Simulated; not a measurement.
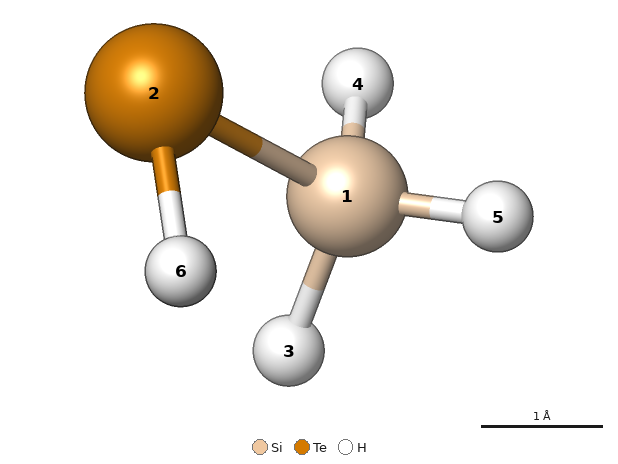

The picture comes from a calculation with the program.

Atoms carry their numbers in the input. Geometry: atoms displaced at random (about 0.07 Å) from a stationary point of GFN2-xTB.

How are the neighbours of atom 2 arranged?

Te2 has 2 neighbours (Si1 at 2.46, H6 at 1.71 Å); the arrangement is bent.

Describe the coordination of atom 1.

Si1 has 4 neighbours (Te2 at 2.46, H3 at 1.51, H4 at 1.46, H5 at 1.35 Å); the arrangement is tetrahedral.

Time and hardware: the CCSD(T)/def2-TZVPP run behind this (6 atoms in its input) took 58 s (wall time) on 4 threads (processor not recorded). The program was a development build.
